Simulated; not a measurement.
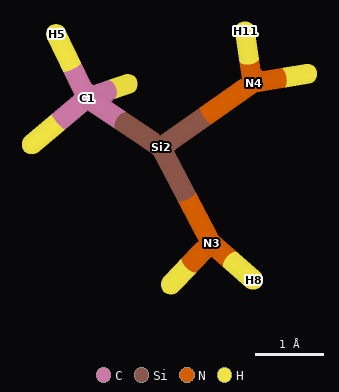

Starting structure of CH7N2Si (multiplicity 2). The picture is a stick view, seen at a tilt.

The start comes from PBE-D4/def2-SVP.

Theory: UKS PBE0-D4/def2-TZVP.

Input
```yaml
crystal:
  periodic: [false, false, false]
  atoms:
    - {symbol: C, position_ang: [-0.712307, 1.386751, -0.276125]}
    - {symbol: Si, position_ang: [0.645151, 0.120259, 0.165389]}
    - {symbol: N, position_ang: [-0.053604, -0.866968, 1.441377]}
    - {symbol: N, position_ang: [1.065910, -1.040331, -1.067466]}
    - {symbol: H, position_ang: [-0.395343, 2.016619, -1.131372]}
    - {symbol: H, position_ang: [-0.929633, 2.062764, 0.576944]}
    - {symbol: H, position_ang: [-1.650716, 0.860426, -0.556591]}
    - {symbol: H, position_ang: [0.530355, -1.612600, 1.832262]}
    - {symbol: H, position_ang: [-0.560006, -0.394148, 2.195816]}
    - {symbol: H, position_ang: [0.422944, -1.793081, -1.332743]}
    - {symbol: H, position_ang: [1.702550, -0.796491, -1.826891]}
basis:
  gaussian: {orbitals: def2-TZVP}
magnetization: {spin_polarized: true, initial_magnetization: 1}
hamiltonian: {xc: pbe0, dispersion: d4}
relax: {f_tol: 0.005, max_steps: 150}
```

**Where does the relaxation end?**

Over 9 geometry steps the energy falls by 6.29 kJ/mol. Largest force component: 0.61 eV/Å at the start, 0.0043 eV/Å at the end. The largest move after the best rigid fit is that of N4, 0.054 Å. Largest moves by element: N 0.054 Å, H 0.050 Å, Si 0.030 Å, C 0.012 Å. Among the contacts that change: Si2–N3 1.758 → 1.726 Å, Si2–N4 1.745 → 1.715 Å, C1–Si2 1.908 → 1.881 Å, C1–H5 1.108 → 1.092 Å.

Final geometry:

```xyz
11

C    -0.7104    1.3788   -0.2675
Si    0.6223    0.1171    0.1468
N    -0.0261   -0.8401    1.4280
N     1.0248   -1.0094   -1.0826
H    -0.4012    2.0006   -1.1098
H    -0.9087    2.0387    0.5811
H    -1.6400    0.8666   -0.5377
H     0.5281   -1.5915    1.8083
H    -0.5763   -0.3996    2.1485
H     0.4412   -1.8010   -1.3047
H     1.7114   -0.8171   -1.7899
```

After the run, drawn alike:

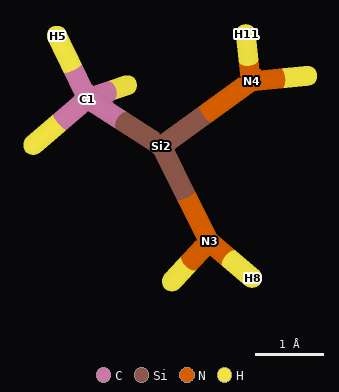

Cost: a run of the PBE0-D4/def2-TZVP relaxation behind this (11 atoms in its input) took 34 s (wall time) on 4 threads of Arm Neoverse V2. The command was `dft run in.yaml --threads 4 --pin off --events-out ev --progress --plain --max-ram 10444MiB`. The host was shared, so the time is rough. The program was a development build.
